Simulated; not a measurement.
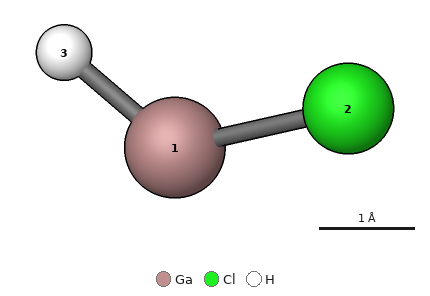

The input geometry (ball-and-stick view, seen at a tilt; atoms are numbered from 1 in the order of the input). Sticks mark near contacts. Bond lengths as drawn: Cl–Ga 2.13 Å and Ga–H 1.54 Å.

## GaHCl: geometry relaxation

- system: GaHCl, multiplicity 2
- method: PBE0/def2-SVP, UKS

Figures and captions count atoms from 1; the log counts them from 0 in places.

**The program's output**
```
The last accepted step is kept in runs//last_step.txt (removed where the run ends without a failure and the disk answers)
Functional definition: PBE0
  name "PBE0"
  parameter a = 0.25
  parameter kappa = 0.804
  parameter beta = 0.06672455060314922
  exchange = (1 - a)*pbe_x(kappa = kappa, mu = beta*pi^2/3) + a*exact_x
  correlation = pbe_c(beta = beta)
562 factors; integrals over basis functions are off by at most 3.1e-4 eV
mean field evaluation 1: about -64894.6702 eV, gradient 1.4e1 eV
mean field evaluation 2: about -64894.4407 eV, gradient 1.7e1 eV
mean field evaluation 4: about -64895.4470 eV, gradient 2.7e-1 eV
mean field evaluation 8: about -64895.4521 eV, gradient 9.8e-3 eV
mean field evaluation 16: about -64895.4521 eV, gradient 3.8e-5 eV
mean field -64895.45211229 eV, -2384.8638774092 hartree, gradient 3.8e-5 eV, S^2 0.753326; 0 other end points of the search recorded, 0 dependent functions left out
the calculation of the forces begins
reference -64895.45213583 eV, -2384.8638782745 hartree; 25, 24 occupied and 30, 31 virtual orbitals, 562 factors
relax step   1: F+E_penalty+E_count = -64895.45211229 eV  Δ(F+E_penalty+E_count) = +0.000e0 eV  max|allowed force component| = 1.090e0 eV/Å  Δτ_max = 0.0000 Å  (29 SCF iters, accepted)
these checks for a lower state are left out or cut short: starts, cluster_reference, orbital_swaps, neighbouring_geometries, increment
562 factors; integrals over basis functions are off by at most 3.3e-4 eV
mean field -64895.52388712 eV, -2384.8665150858 hartree, gradient 2.7e-5 eV, S^2 0.754174; 0 other end points of the search recorded, 0 dependent functions left out
the calculation of the forces begins
reference -64895.52391019 eV, -2384.8665159336 hartree; 25, 24 occupied and 30, 31 virtual orbitals, 562 factors
relax step   2: F+E_penalty+E_count = -64895.52388712 eV  Δ(F+E_penalty+E_count) = -7.177e-2 eV  max|allowed force component| = 1.514e-1 eV/Å  Δτ_max = 0.0968 Å  (32 SCF iters, accepted)
these checks for a lower state are left out or cut short: starts, cluster_reference, orbital_swaps, neighbouring_geometries, increment
562 factors; integrals over basis functions are off by at most 3.3e-4 eV
mean field -64895.52553740 eV, -2384.8665757325 hartree, gradient 6.2e-5 eV, S^2 0.754392; 0 other end points of the search recorded, 0 dependent functions left out
the calculation of the forces begins
reference -64895.52556043 eV, -2384.8665765788 hartree; 25, 24 occupied and 30, 31 virtual orbitals, 562 factors
relax step   3: F+E_penalty+E_count = -64895.52553740 eV  Δ(F+E_penalty+E_count) = -1.650e-3 eV  max|allowed force component| = 1.000e-2 eV/Å  Δτ_max = 0.0093 Å  (30 SCF iters, accepted)
these checks for a lower state are left out or cut short: starts, cluster_reference, orbital_swaps, neighbouring_geometries, increment
562 factors; integrals over basis functions are off by at most 3.4e-4 eV
mean field evaluation 32: about -64895.5255 eV, gradient 3.1e-2 eV
mean field -64895.52554365 eV, -2384.8665759619 hartree, gradient 1.6e-5 eV, S^2 0.754408; 0 other end points of the search recorded, 0 dependent functions left out
the calculation of the forces begins
reference -64895.52556667 eV, -2384.8665768081 hartree; 25, 24 occupied and 30, 31 virtual orbitals, 562 factors
relax step   4: F+E_penalty+E_count = -64895.52554365 eV  Δ(F+E_penalty+E_count) = -6.243e-6 eV  max|allowed force component| = 2.942e-4 eV/Å  Δτ_max = 0.0007 Å  (23 SCF iters, accepted)
```

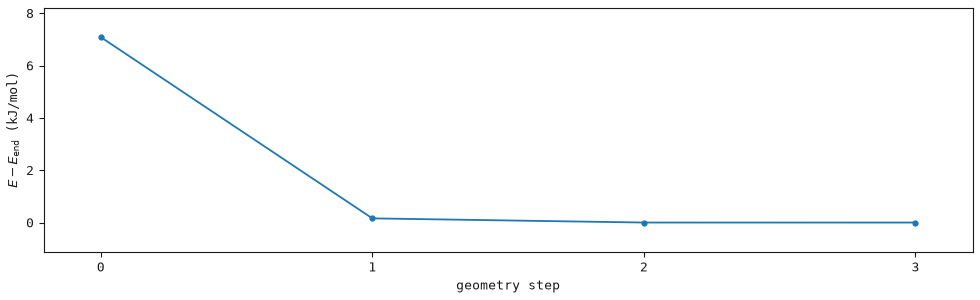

Progress of the relaxation, step by step (the first geometry is step 0 here and step 1 in the log).

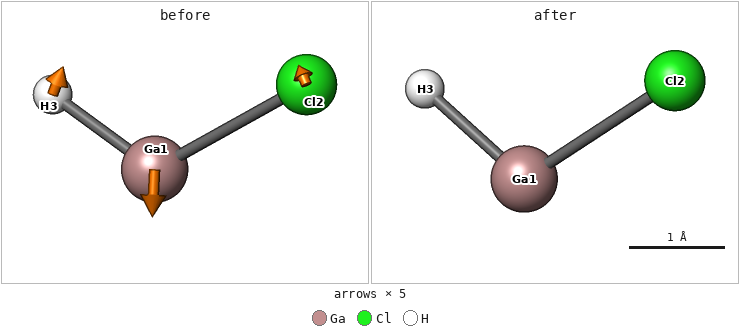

Before (left) and after (right) the relaxation, at one scale (ball-and-stick view, seen at a tilt). The orange arrows give the displacements, magnified 5 times. Over 3 geometry steps the energy falls by 7.09 kJ/mol. The largest force component goes from 1.1 to 0.00029 eV/Å. The largest move after the best rigid fit is that of Ga1, 0.10 Å. Largest moves by element: Ga 0.10 Å, H 0.07 Å, Cl 0.05 Å. Distances before and after: Ga1–H3 1.543 → 1.607 Å, Ga1–Cl2 2.128 → 2.177 Å. Among the angles that change: Cl2–Ga1–H3 124.6° → 115.4°. (Atoms are counted from 1 in the order of the input.)

```
562 factors; integrals over basis functions are off by at most 3.4e-4 eV
mean field -64895.52554365 eV, -2384.8665759619 hartree, gradient 1.6e-5 eV, S^2 0.754408; 1 other end points of the search recorded, 0 dependent functions left out
the calculation of the forces begins
reference -64895.52556667 eV, -2384.8665768081 hartree; 25, 24 occupied and 30, 31 virtual orbitals, 562 factors
Total energy: -64895.52556667 eV, -2384.8665768081 hartree
Atom 0 at    -0.070778     0.136982    -0.072648 Å, force     0.000294     0.000084     0.000010 eV/Å
Atom 1 at     1.089908    -1.532001     0.704918 Å, force    -0.000082    -0.000239     0.000077 eV/Å
Atom 2 at     0.776170     1.452519    -0.440370 Å, force    -0.000213     0.000155    -0.000087 eV/Å
Dipole moment:    -0.234227     0.278279    -0.135312 e Å
```

**Trajectory as extended XYZ (Å, eV, eV/Å), 4 frames, from step=1 to step=4**
```
3
Properties=species:S:1:pos:R:3:forces:R:3 step=1 energy=-64895.45211
Ga    0.0309    0.1443   -0.0612   -1.0904  -0.1456  -0.0980
Cl    1.0507   -1.5573    0.7088    0.4964  -0.4642   0.2404
H     0.7137    1.4705   -0.4557    0.5940   0.6098  -0.1424
3
Properties=species:S:1:pos:R:3:forces:R:3 step=2 energy=-64895.52389
Ga   -0.0650    0.1394   -0.0727   -0.1514  -0.0483  -0.0033
Cl    1.0875   -1.5257    0.7023    0.0621  -0.0864   0.0405
H     0.7729    1.4439   -0.4376    0.0894   0.1347  -0.0373
3
Properties=species:S:1:pos:R:3:forces:R:3 step=3 energy=-64895.52554
Ga   -0.0701    0.1371   -0.0726   -0.0100  -0.0026  -0.0004
Cl    1.0896   -1.5319    0.7049    0.0042  -0.0047   0.0023
H     0.7757    1.4523   -0.4404    0.0058   0.0073  -0.0019
3
Properties=species:S:1:pos:R:3:forces:R:3 step=4 energy=-64895.52554
Ga   -0.0708    0.1370   -0.0726    0.0003   0.0001   0.0000
Cl    1.0899   -1.5320    0.7049   -0.0001  -0.0002   0.0001
H     0.7762    1.4525   -0.4404   -0.0002   0.0002  -0.0001
```

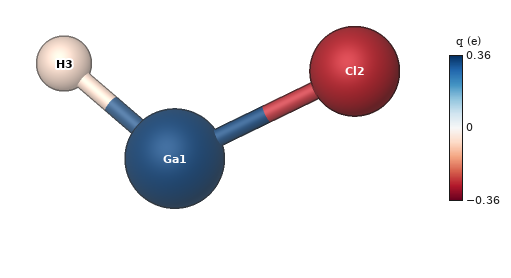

Mulliken charges, as the colour of each atom (ball-and-stick view, seen at a tilt; atoms are numbered from 1 in the order of the input). By element: Ga +0.34, Cl −0.27 and H −0.07 e.

This output came from the following input.

**Input file**
```yaml
basis:
  gaussian:
    orbitals: def2-SVP
crystal:
  periodic: [false, false, false]
  atoms:
    - symbol: Ga
      position_ang: [0.030900, 0.144300, -0.061200]
    - symbol: Cl
      position_ang: [1.050700, -1.557300, 0.708800]
    - symbol: H
      position_ang: [0.713700, 1.470500, -0.455700]
magnetization:
  spin_polarized: true
  initial_magnetization: 1
hamiltonian:
  xc: pbe0
relax: {}
```

Launched with:
```bash
dft run input.yaml --threads 1 --pin off --max-ram 3480MiB --events-out events.jsonl --progress --plain --runs-dir runs
```

**Results in brief**

```csv
quantity,value
outcome,converged
total energy,−2384.866577 hartree
basis functions,55
largest force,0.000 eV/Å
⟨S²⟩,0.754
SCF solution under orbital rotations,stable
dipole moment,1.86 D
hardware,"1 thread of Arm Neoverse V1, 24 GiB of memory available, shared host"
wall time,11 s
peak memory,0.13 GiB
```
